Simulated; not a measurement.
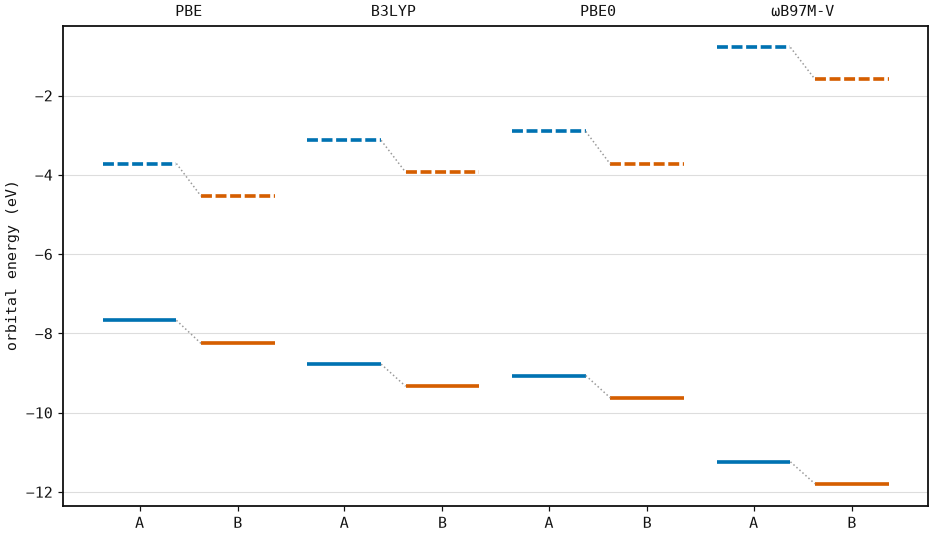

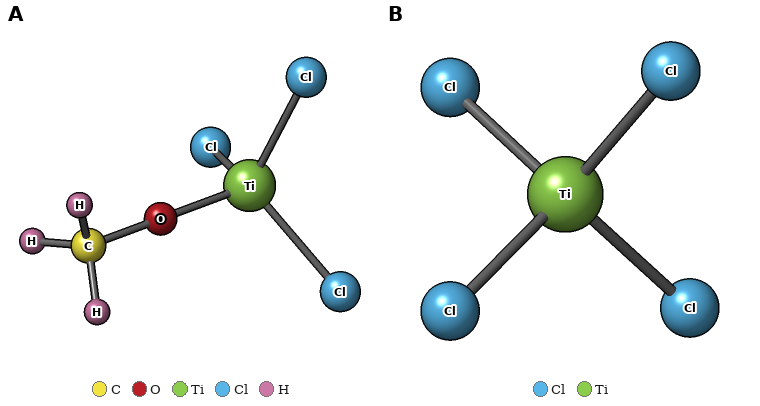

One change: A, CH₃Cl₃OTi (SMILES C[O][Ti]([Cl])([Cl])[Cl]), becomes B, TiCl₄ (SMILES [Cl][Ti]([Cl])([Cl])[Cl]). CH₃O (bound through O) on Ti is replaced by Cl. HOMO (solid) and LUMO (dashed) computed in def2-TZVPP at PBE0-D4/def2-TZVP geometries, both minima by their frequencies, gas phase.

> What does the change do to HOMO and LUMO?

PBE: the HOMO falls by 0.58 eV, the LUMO falls by 0.82 eV, and the separation goes from 3.96 to 3.72 eV. B3LYP: the HOMO falls by 0.56 eV, the LUMO falls by 0.81 eV, and the separation goes from 5.65 to 5.40 eV. PBE0: the HOMO falls by 0.56 eV, the LUMO falls by 0.83 eV, and the separation goes from 6.16 to 5.90 eV. ωB97M-V: the HOMO falls by 0.56 eV, the LUMO falls by 0.81 eV, and the separation goes from 10.46 to 10.21 eV.

> Do the functionals agree on the effect?

They agree on the direction for both levels; the HOMO shift lies between −0.58 and −0.56 eV and the LUMO shift between −0.83 and −0.81 eV, while the separations themselves differ by up to 6.5 eV between functionals.
